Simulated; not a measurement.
# Transmission over the surface Brillouin zone: Pt(111) / 1 x (1 Zn(0001), 1 Pt(111)) / Pt(111)

Electrons pass Pt(111) / 1 x (1 Zn(0001), 1 Pt(111)) / Pt(111) along the stacking direction (PBE). Each point is one wave vector in the plane, which is kept on the way through; one spin is counted, at 0.01 eV from the Fermi level. The mesh has 30 × 30 points. All parts share one lattice in the plane, so those that would have another are stretched or squeezed there. The atoms stand where they were built, without relaxation. Spin–orbit coupling is left out.

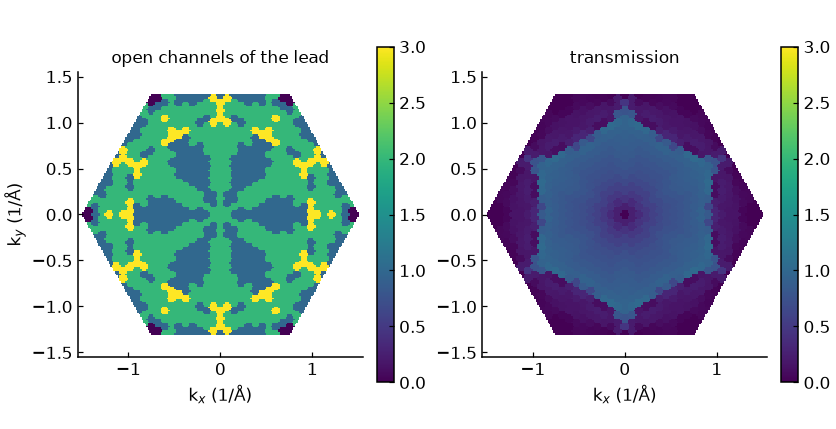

Averaged over the zone the lead offers 1.72 channels a cell and 0.49 passes, 28 %.

Values given without a source come from calculations.

The run (SCF and transmission, PBE, ZnPt8, 9 atoms, k-mesh 15×15×2, cutoff 420 eV) took 2.2 min on 4 threads of AMD EPYC 7R43 (Zen 3), shared host.
